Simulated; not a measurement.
## Molecular dynamics of TaSiNH$_{6}$Cl$_{4}$ (part 1 of 4)

System: TaSiNH$_{6}$Cl$_{4}$.
Method: RHF/def2-SVP.

It belongs to a series of runs on one base structure; here: dynamics from the highest image of the converged band. Figures and captions count atoms from 1; the log counts them from 0 in places.

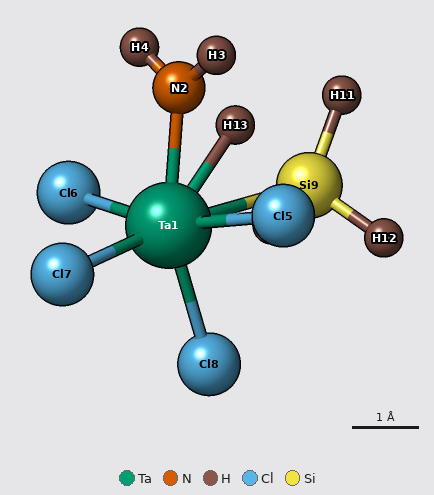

*The starting structure (ball-and-stick view, seen at a tilt; atoms are numbered from 1 in the order of the input). Sticks mark near contacts.*

Input file
```yaml
crystal:
  periodic: [false, false, false]
  atoms:
    - { symbol: Ta, position_ang: [0.102305, -0.019324, 0.207645] }
    - { symbol: "N", position_ang: [2.17921, 0.235501, 0.164243] }
    - { symbol: H, position_ang: [2.698922, 0.670945, 0.905585] }
    - { symbol: H, position_ang: [2.738721, 0.079457, -0.65594] }
    - { symbol: Cl, position_ang: [0.383646, 0.73242, 2.42303] }
    - { symbol: Cl, position_ang: [0.49764, -0.914358, -1.935665] }
    - { symbol: Cl, position_ang: [-0.971601, 1.906852, -0.54555] }
    - { symbol: Cl, position_ang: [-1.831974, -1.276301, 0.630828] }
    - { symbol: Si, position_ang: [1.150767, -2.646543, 1.228395] }
    - { symbol: H, position_ang: [0.563573, -3.601639, 0.267839] }
    - { symbol: H, position_ang: [2.595312, -2.97002, 1.399465] }
    - { symbol: H, position_ang: [0.488952, -2.732596, 2.545063] }
    - { symbol: H, position_ang: [1.808326, -0.995092, 0.620366] }
basis:
  gaussian: { orbitals: def2-SVP }
hamiltonian:
  xc: hf
md:
  timestep: 0.5
  n_steps: 200
  ensemble: nve
  temperature: 100.0
  initial_velocities: maxwell_boltzmann
  seed: 3717
```

Run on 4 threads of Arm Neoverse V1, 24 GiB of memory available, shared host.

Launch command:
```bash
dft run input.yaml --threads 4 --pin off --max-ram 5120MiB --backend cpu --events-out ev --progress --plain --runs-dir out
```

The program's output
```
Engine: dft, aarch64-unknown-linux-gnu
Functional definition: HF
  exchange = exact_x
  correlation = 0
1705 factors; integrals over basis functions are off by at most 3.5e-4 eV
mean field evaluation 1: about -60966.0883 eV, gradient 4.9e1 eV
mean field evaluation 2: about -60966.3032 eV, gradient 4.9e1 eV
mean field evaluation 4: about -60972.8542 eV, gradient 5.2e0 eV
mean field evaluation 8: about -60972.9794 eV, gradient 6.9e-1 eV
mean field evaluation 16: about -60972.9826 eV, gradient 2.6e-5 eV
mean field -60972.98263660 eV, -2240.7157829231 hartree, gradient 2.6e-5 eV, S^2 0.000000; 0 other end points of the search recorded, 0 dependent functions left out
the calculation of the forces begins
reference -60972.98263660 eV, -2240.7157829231 hartree; 54, 54 occupied and 112, 112 virtual orbitals, 1705 factors
md step     0: t =     0.00 fs  T =   100.0 K  F+E_penalty+E_count = -60972.98263660 eV  E_kin = 0.142186 eV  conserved = -60972.84045060 eV  (44 SCF iters)
these checks for a lower state are left out or cut short: starts, cluster_reference, orbital_swaps, neighbouring_geometries, increment
1705 factors; integrals over basis functions are off by at most 3.5e-4 eV
mean field -60972.98123036 eV, -2240.7157312448 hartree, gradient 1.2e-5 eV, S^2 0.000000; 0 other end points of the search recorded, 0 dependent functions left out
the calculation of the forces begins
reference -60972.98123036 eV, -2240.7157312448 hartree; 54, 54 occupied and 112, 112 virtual orbitals, 1705 factors
md step     1: t =     0.50 fs  T =    99.0 K  F+E_penalty+E_count = -60972.98123036 eV  E_kin = 0.140800 eV  conserved = -60972.84043075 eV  (45 SCF iters)
[... from here on the SCF iterations and repeated set-up lines of each step are left out, up to the last step ...]
md step     2: t =     1.00 fs  T =    96.4 K  F+E_penalty+E_count = -60972.97740092 eV  E_kin = 0.137017 eV  conserved = -60972.84038358 eV  (44 SCF iters)
md step     3: t =     1.50 fs  T =    92.5 K  F+E_penalty+E_count = -60972.97188058 eV  E_kin = 0.131557 eV  conserved = -60972.84032308 eV  (44 SCF iters)
md step     4: t =     2.00 fs  T =    88.2 K  F+E_penalty+E_count = -60972.96561582 eV  E_kin = 0.125351 eV  conserved = -60972.84026486 eV  (44 SCF iters)
md step     5: t =     2.50 fs  T =    83.9 K  F+E_penalty+E_count = -60972.95952488 eV  E_kin = 0.119306 eV  conserved = -60972.84021926 eV  (44 SCF iters)
md step     6: t =     3.00 fs  T =    80.3 K  F+E_penalty+E_count = -60972.95433800 eV  E_kin = 0.114151 eV  conserved = -60972.84018717 eV  (44 SCF iters)
md step     7: t =     3.50 fs  T =    77.7 K  F+E_penalty+E_count = -60972.95058312 eV  E_kin = 0.110423 eV  conserved = -60972.84016056 eV  (43 SCF iters)
md step     8: t =     4.00 fs  T =    76.4 K  F+E_penalty+E_count = -60972.94870297 eV  E_kin = 0.108574 eV  conserved = -60972.84012884 eV  (35 SCF iters)
md step     9: t =     4.50 fs  T =    76.8 K  F+E_penalty+E_count = -60972.94921989 eV  E_kin = 0.109136 eV  conserved = -60972.84008412 eV  (34 SCF iters)
md step    10: t =     5.00 fs  T =    79.4 K  F+E_penalty+E_count = -60972.95286156 eV  E_kin = 0.112837 eV  conserved = -60972.84002480 eV  (35 SCF iters)
md step    11: t =     5.50 fs  T =    84.8 K  F+E_penalty+E_count = -60972.96059534 eV  E_kin = 0.120642 eV  conserved = -60972.83995363 eV  (43 SCF iters)
md step    12: t =     6.00 fs  T =    94.0 K  F+E_penalty+E_count = -60972.97358399 eV  E_kin = 0.133707 eV  conserved = -60972.83987676 eV  (43 SCF iters)
md step    13: t =     6.50 fs  T =   107.8 K  F+E_penalty+E_count = -60972.99309978 eV  E_kin = 0.153299 eV  conserved = -60972.83980097 eV  (43 SCF iters)
md step    14: t =     7.00 fs  T =   127.1 K  F+E_penalty+E_count = -60973.02043734 eV  E_kin = 0.180704 eV  conserved = -60972.83973380 eV  (42 SCF iters)
md step    15: t =     7.50 fs  T =   152.7 K  F+E_penalty+E_count = -60973.05682248 eV  E_kin = 0.217134 eV  conserved = -60972.83968825 eV  (42 SCF iters)
md step    16: t =     8.00 fs  T =   185.4 K  F+E_penalty+E_count = -60973.10325135 eV  E_kin = 0.263560 eV  conserved = -60972.83969168 eV  (42 SCF iters)
md step    17: t =     8.50 fs  T =   225.3 K  F+E_penalty+E_count = -60973.16013610 eV  E_kin = 0.320344 eV  conserved = -60972.83979224 eV  (41 SCF iters)
md step    18: t =     9.00 fs  T =   271.9 K  F+E_penalty+E_count = -60973.22663905 eV  E_kin = 0.386576 eV  conserved = -60972.84006347 eV  (42 SCF iters)
md step    19: t =     9.50 fs  T =   322.9 K  F+E_penalty+E_count = -60973.29966399 eV  E_kin = 0.459076 eV  conserved = -60972.84058833 eV  (43 SCF iters)
md step    20: t =    10.00 fs  T =   373.7 K  F+E_penalty+E_count = -60973.37274526 eV  E_kin = 0.531332 eV  conserved = -60972.84141347 eV  (42 SCF iters)
md step    21: t =    10.50 fs  T =   417.1 K  F+E_penalty+E_count = -60973.43550399 eV  E_kin = 0.593029 eV  conserved = -60972.84247488 eV  (45 SCF iters)
md step    22: t =    11.00 fs  T =   444.0 K  F+E_penalty+E_count = -60973.47478838 eV  E_kin = 0.631276 eV  conserved = -60972.84351191 eV  (41 SCF iters)
md step    23: t =    11.50 fs  T =   446.4 K  F+E_penalty+E_count = -60973.47871586 eV  E_kin = 0.634682 eV  conserved = -60972.84403366 eV  (42 SCF iters)
md step    24: t =    12.00 fs  T =   422.3 K  F+E_penalty+E_count = -60973.44388232 eV  E_kin = 0.600414 eV  conserved = -60972.84346839 eV  (41 SCF iters)
md step    25: t =    12.50 fs  T =   381.0 K  F+E_penalty+E_count = -60973.38324752 eV  E_kin = 0.541659 eV  conserved = -60972.84158875 eV  (41 SCF iters)
md step    26: t =    13.00 fs  T =   344.2 K  F+E_penalty+E_count = -60973.32839065 eV  E_kin = 0.489360 eV  conserved = -60972.83903070 eV  (42 SCF iters)
md step    27: t =    13.50 fs  T =   338.9 K  F+E_penalty+E_count = -60973.31915684 eV  E_kin = 0.481874 eV  conserved = -60972.83728322 eV  (41 SCF iters)
md step    28: t =    14.00 fs  T =   382.7 K  F+E_penalty+E_count = -60973.38176987 eV  E_kin = 0.544082 eV  conserved = -60972.83768786 eV  (41 SCF iters)
md step    29: t =    14.50 fs  T =   471.0 K  F+E_penalty+E_count = -60973.50989560 eV  E_kin = 0.669683 eV  conserved = -60972.84021252 eV  (42 SCF iters)
md step    30: t =    15.00 fs  T =   578.0 K  F+E_penalty+E_count = -60973.66535649 eV  E_kin = 0.821898 eV  conserved = -60972.84345800 eV  (41 SCF iters)
md step    31: t =    15.50 fs  T =   669.9 K  F+E_penalty+E_count = -60973.79837885 eV  E_kin = 0.952504 eV  conserved = -60972.84587506 eV  (41 SCF iters)
md step    32: t =    16.00 fs  T =   720.2 K  F+E_penalty+E_count = -60973.87074761 eV  E_kin = 1.024016 eV  conserved = -60972.84673160 eV  (41 SCF iters)
md step    33: t =    16.50 fs  T =   718.6 K  F+E_penalty+E_count = -60973.86782019 eV  E_kin = 1.021713 eV  conserved = -60972.84610691 eV  (42 SCF iters)
md step    34: t =    17.00 fs  T =   671.0 K  F+E_penalty+E_count = -60973.79842629 eV  E_kin = 0.953999 eV  conserved = -60972.84442682 eV  (41 SCF iters)
md step    35: t =    17.50 fs  T =   595.4 K  F+E_penalty+E_count = -60973.68871274 eV  E_kin = 0.846543 eV  conserved = -60972.84216931 eV  (41 SCF iters)
md step    36: t =    18.00 fs  T =   516.6 K  F+E_penalty+E_count = -60973.57439529 eV  E_kin = 0.734556 eV  conserved = -60972.83983964 eV  (41 SCF iters)
md step    37: t =    18.50 fs  T =   460.2 K  F+E_penalty+E_count = -60973.49229870 eV  E_kin = 0.654286 eV  conserved = -60972.83801236 eV  (42 SCF iters)
md step    38: t =    19.00 fs  T =   445.8 K  F+E_penalty+E_count = -60973.47111639 eV  E_kin = 0.633888 eV  conserved = -60972.83722851 eV  (42 SCF iters)
md step    39: t =    19.50 fs  T =   482.0 K  F+E_penalty+E_count = -60973.52305890 eV  E_kin = 0.685287 eV  conserved = -60972.83777217 eV  (43 SCF iters)
md step    40: t =    20.00 fs  T =   562.7 K  F+E_penalty+E_count = -60973.63960097 eV  E_kin = 0.800090 eV  conserved = -60972.83951097 eV  (41 SCF iters)
md step    41: t =    20.50 fs  T =   669.3 K  F+E_penalty+E_count = -60973.79355105 eV  E_kin = 0.951596 eV  conserved = -60972.84195528 eV  (41 SCF iters)
md step    42: t =    21.00 fs  T =   775.2 K  F+E_penalty+E_count = -60973.94663482 eV  E_kin = 1.102166 eV  conserved = -60972.84446859 eV  (41 SCF iters)
md step    43: t =    21.50 fs  T =   853.3 K  F+E_penalty+E_count = -60974.05965151 eV  E_kin = 1.213224 eV  conserved = -60972.84642741 eV  (42 SCF iters)
md step    44: t =    22.00 fs  T =   883.0 K  F+E_penalty+E_count = -60974.10280031 eV  E_kin = 1.255568 eV  conserved = -60972.84723232 eV  (41 SCF iters)
md step    45: t =    22.50 fs  T =   857.4 K  F+E_penalty+E_count = -60974.06545425 eV  E_kin = 1.219106 eV  conserved = -60972.84634786 eV  (41 SCF iters)
md step    46: t =    23.00 fs  T =   788.0 K  F+E_penalty+E_count = -60973.96409603 eV  E_kin = 1.120480 eV  conserved = -60972.84361644 eV  (41 SCF iters)
md step    47: t =    23.50 fs  T =   705.8 K  F+E_penalty+E_count = -60973.84338008 eV  E_kin = 1.003563 eV  conserved = -60972.83981757 eV  (41 SCF iters)
md step    48: t =    24.00 fs  T =   651.3 K  F+E_penalty+E_count = -60973.76285842 eV  E_kin = 0.926085 eV  conserved = -60972.83677302 eV  (41 SCF iters)
md step    49: t =    24.50 fs  T =   656.2 K  F+E_penalty+E_count = -60973.76925512 eV  E_kin = 0.932980 eV  conserved = -60972.83627470 eV  (41 SCF iters)
md step    50: t =    25.00 fs  T =   725.7 K  F+E_penalty+E_count = -60973.87031655 eV  E_kin = 1.031791 eV  conserved = -60972.83852537 eV  (41 SCF iters)
md step    51: t =    25.50 fs  T =   836.8 K  F+E_penalty+E_count = -60974.03173326 eV  E_kin = 1.189773 eV  conserved = -60972.84195991 eV  (41 SCF iters)
md step    52: t =    26.00 fs  T =   952.9 K  F+E_penalty+E_count = -60974.19954773 eV  E_kin = 1.354853 eV  conserved = -60972.84469508 eV  (41 SCF iters)
md step    53: t =    26.50 fs  T =  1042.6 K  F+E_penalty+E_count = -60974.32820410 eV  E_kin = 1.482381 eV  conserved = -60972.84582329 eV  (41 SCF iters)
md step    54: t =    27.00 fs  T =  1090.1 K  F+E_penalty+E_count = -60974.39544818 eV  E_kin = 1.549953 eV  conserved = -60972.84549482 eV  (41 SCF iters)
md step    55: t =    27.50 fs  T =  1095.3 K  F+E_penalty+E_count = -60974.40164943 eV  E_kin = 1.557330 eV  conserved = -60972.84431947 eV  (41 SCF iters)
md step    56: t =    28.00 fs  T =  1068.0 K  F+E_penalty+E_count = -60974.36145010 eV  E_kin = 1.518580 eV  conserved = -60972.84287058 eV  (41 SCF iters)
md step    57: t =    28.50 fs  T =  1022.3 K  F+E_penalty+E_count = -60974.29511182 eV  E_kin = 1.453595 eV  conserved = -60972.84151675 eV  (41 SCF iters)
md step    58: t =    29.00 fs  T =   972.0 K  F+E_penalty+E_count = -60974.22254181 eV  E_kin = 1.382101 eV  conserved = -60972.84044069 eV  (42 SCF iters)
md step    59: t =    29.50 fs  T =   928.6 K  F+E_penalty+E_count = -60974.16005372 eV  E_kin = 1.320347 eV  conserved = -60972.83970643 eV  (43 SCF iters)
md step    60: t =    30.00 fs  T =   900.0 K  F+E_penalty+E_count = -60974.11903708 eV  E_kin = 1.279729 eV  conserved = -60972.83930790 eV  (43 SCF iters)
md step    61: t =    30.50 fs  T =   890.8 K  F+E_penalty+E_count = -60974.10581199 eV  E_kin = 1.266612 eV  conserved = -60972.83919969 eV  (43 SCF iters)
md step    62: t =    31.00 fs  T =   902.2 K  F+E_penalty+E_count = -60974.12216822 eV  E_kin = 1.282847 eV  conserved = -60972.83932113 eV  (42 SCF iters)
md step    63: t =    31.50 fs  T =   933.0 K  F+E_penalty+E_count = -60974.16621195 eV  E_kin = 1.326597 eV  conserved = -60972.83961450 eV  (42 SCF iters)
md step    64: t =    32.00 fs  T =   979.8 K  F+E_penalty+E_count = -60974.23322828 eV  E_kin = 1.393193 eV  conserved = -60972.84003547 eV  (42 SCF iters)
md step    65: t =    32.50 fs  T =  1037.9 K  F+E_penalty+E_count = -60974.31637353 eV  E_kin = 1.475815 eV  conserved = -60972.84055866 eV  (41 SCF iters)
md step    66: t =    33.00 fs  T =  1101.3 K  F+E_penalty+E_count = -60974.40713130 eV  E_kin = 1.565958 eV  conserved = -60972.84117301 eV  (41 SCF iters)
md step    67: t =    33.50 fs  T =  1163.1 K  F+E_penalty+E_count = -60974.49561133 eV  E_kin = 1.653745 eV  conserved = -60972.84186608 eV  (41 SCF iters)
md step    68: t =    34.00 fs  T =  1215.5 K  F+E_penalty+E_count = -60974.57091118 eV  E_kin = 1.728308 eV  conserved = -60972.84260331 eV  (41 SCF iters)
md step    69: t =    34.50 fs  T =  1250.9 K  F+E_penalty+E_count = -60974.62187169 eV  E_kin = 1.778576 eV  conserved = -60972.84329565 eV  (41 SCF iters)
md step    70: t =    35.00 fs  T =  1262.4 K  F+E_penalty+E_count = -60974.63865814 eV  E_kin = 1.794887 eV  conserved = -60972.84377161 eV  (41 SCF iters)
md step    71: t =    35.50 fs  T =  1246.1 K  F+E_penalty+E_count = -60974.61551306 eV  E_kin = 1.771732 eV  conserved = -60972.84378121 eV  (41 SCF iters)
md step    72: t =    36.00 fs  T =  1203.7 K  F+E_penalty+E_count = -60974.55450310 eV  E_kin = 1.711428 eV  conserved = -60972.84307471 eV  (41 SCF iters)
md step    73: t =    36.50 fs  T =  1144.5 K  F+E_penalty+E_count = -60974.46890765 eV  E_kin = 1.627312 eV  conserved = -60972.84159576 eV  (41 SCF iters)
md step    74: t =    37.00 fs  T =  1085.7 K  F+E_penalty+E_count = -60974.38341386 eV  E_kin = 1.543714 eV  conserved = -60972.83969975 eV  (41 SCF iters)
md step    75: t =    37.50 fs  T =  1047.9 K  F+E_penalty+E_count = -60974.32817292 eV  E_kin = 1.490010 eV  conserved = -60972.83816249 eV  (42 SCF iters)
md step    76: t =    38.00 fs  T =  1047.4 K  F+E_penalty+E_count = -60974.32700499 eV  E_kin = 1.489219 eV  conserved = -60972.83778561 eV  (43 SCF iters)
md step    77: t =    38.50 fs  T =  1087.9 K  F+E_penalty+E_count = -60974.38566307 eV  E_kin = 1.546855 eV  conserved = -60972.83880775 eV  (43 SCF iters)
md step    78: t =    39.00 fs  T =  1158.8 K  F+E_penalty+E_count = -60974.48841962 eV  E_kin = 1.647721 eV  conserved = -60972.84069838 eV  (43 SCF iters)
md step    79: t =    39.50 fs  T =  1240.1 K  F+E_penalty+E_count = -60974.60581095 eV  E_kin = 1.763246 eV  conserved = -60972.84256490 eV  (43 SCF iters)
md step    80: t =    40.00 fs  T =  1311.0 K  F+E_penalty+E_count = -60974.70784921 eV  E_kin = 1.864106 eV  conserved = -60972.84374363 eV  (43 SCF iters)
md step    81: t =    40.50 fs  T =  1357.5 K  F+E_penalty+E_count = -60974.77427096 eV  E_kin = 1.930214 eV  conserved = -60972.84405733 eV  (41 SCF iters)
md step    82: t =    41.00 fs  T =  1374.3 K  F+E_penalty+E_count = -60974.79780427 eV  E_kin = 1.954110 eV  conserved = -60972.84369460 eV  (41 SCF iters)
md step    83: t =    41.50 fs  T =  1363.6 K  F+E_penalty+E_count = -60974.78186763 eV  E_kin = 1.938905 eV  conserved = -60972.84296278 eV  (41 SCF iters)
md step    84: t =    42.00 fs  T =  1332.1 K  F+E_penalty+E_count = -60974.73615935 eV  E_kin = 1.894038 eV  conserved = -60972.84212174 eV  (41 SCF iters)
md step    85: t =    42.50 fs  T =  1288.0 K  F+E_penalty+E_count = -60974.67267859 eV  E_kin = 1.831346 eV  conserved = -60972.84133272 eV  (42 SCF iters)
md step    86: t =    43.00 fs  T =  1239.5 K  F+E_penalty+E_count = -60974.60311334 eV  E_kin = 1.762443 eV  conserved = -60972.84067040 eV  (41 SCF iters)
md step    87: t =    43.50 fs  T =  1193.8 K  F+E_penalty+E_count = -60974.53751087 eV  E_kin = 1.697354 eV  conserved = -60972.84015656 eV  (41 SCF iters)
md step    88: t =    44.00 fs  T =  1156.2 K  F+E_penalty+E_count = -60974.48378736 eV  E_kin = 1.643999 eV  conserved = -60972.83978884 eV  (41 SCF iters)
md step    89: t =    44.50 fs  T =  1131.0 K  F+E_penalty+E_count = -60974.44765776 eV  E_kin = 1.608098 eV  conserved = -60972.83955929 eV  (43 SCF iters)
md step    90: t =    45.00 fs  T =  1120.5 K  F+E_penalty+E_count = -60974.43269803 eV  E_kin = 1.593236 eV  conserved = -60972.83946178 eV  (43 SCF iters)
md step    91: t =    45.50 fs  T =  1125.9 K  F+E_penalty+E_count = -60974.44039682 eV  E_kin = 1.600901 eV  conserved = -60972.83949579 eV  (41 SCF iters)
md step    92: t =    46.00 fs  T =  1146.7 K  F+E_penalty+E_count = -60974.47015594 eV  E_kin = 1.630495 eV  conserved = -60972.83966138 eV  (42 SCF iters)
md step    93: t =    46.50 fs  T =  1181.1 K  F+E_penalty+E_count = -60974.51928920 eV  E_kin = 1.679335 eV  conserved = -60972.83995390 eV  (42 SCF iters)
md step    94: t =    47.00 fs  T =  1225.7 K  F+E_penalty+E_count = -60974.58309427 eV  E_kin = 1.742731 eV  conserved = -60972.84036360 eV  (41 SCF iters)
md step    95: t =    47.50 fs  T =  1275.9 K  F+E_penalty+E_count = -60974.65503665 eV  E_kin = 1.814161 eV  conserved = -60972.84087590 eV  (41 SCF iters)
md step    96: t =    48.00 fs  T =  1326.1 K  F+E_penalty+E_count = -60974.72704163 eV  E_kin = 1.885569 eV  conserved = -60972.84147266 eV  (41 SCF iters)
md step    97: t =    48.50 fs  T =  1369.9 K  F+E_penalty+E_count = -60974.78987841 eV  E_kin = 1.947750 eV  conserved = -60972.84212811 eV  (41 SCF iters)
md step    98: t =    49.00 fs  T =  1400.2 K  F+E_penalty+E_count = -60974.83370691 eV  E_kin = 1.990918 eV  conserved = -60972.84278906 eV  (31 SCF iters)
md step    99: t =    49.50 fs  T =  1410.6 K  F+E_penalty+E_count = -60974.84904956 eV  E_kin = 2.005701 eV  conserved = -60972.84334845 eV  (31 SCF iters)
md step   100: t =    50.00 fs  T =  1396.0 K  F+E_penalty+E_count = -60974.82857167 eV  E_kin = 1.984951 eV  conserved = -60972.84362056 eV  (30 SCF iters)
md step   101: t =    50.50 fs  T =  1354.9 K  F+E_penalty+E_count = -60974.76991364 eV  E_kin = 1.926545 eV  conserved = -60972.84336875 eV  (31 SCF iters)
md step   102: t =    51.00 fs  T =  1291.7 K  F+E_penalty+E_count = -60974.67905117 eV  E_kin = 1.836622 eV  conserved = -60972.84242902 eV  (29 SCF iters)
md step   103: t =    51.50 fs  T =  1217.7 K  F+E_penalty+E_count = -60974.57232826 eV  E_kin = 1.731426 eV  conserved = -60972.84090245 eV  (32 SCF iters)
md step   104: t =    52.00 fs  T =  1150.0 K  F+E_penalty+E_count = -60974.47439227 eV  E_kin = 1.635106 eV  conserved = -60972.83928627 eV  (32 SCF iters)
md step   105: t =    52.50 fs  T =  1105.7 K  F+E_penalty+E_count = -60974.41046374 eV  E_kin = 1.572155 eV  conserved = -60972.83830874 eV  (32 SCF iters)
md step   106: t =    53.00 fs  T =  1095.1 K  F+E_penalty+E_count = -60974.39554964 eV  E_kin = 1.557081 eV  conserved = -60972.83846851 eV  (33 SCF iters)
```
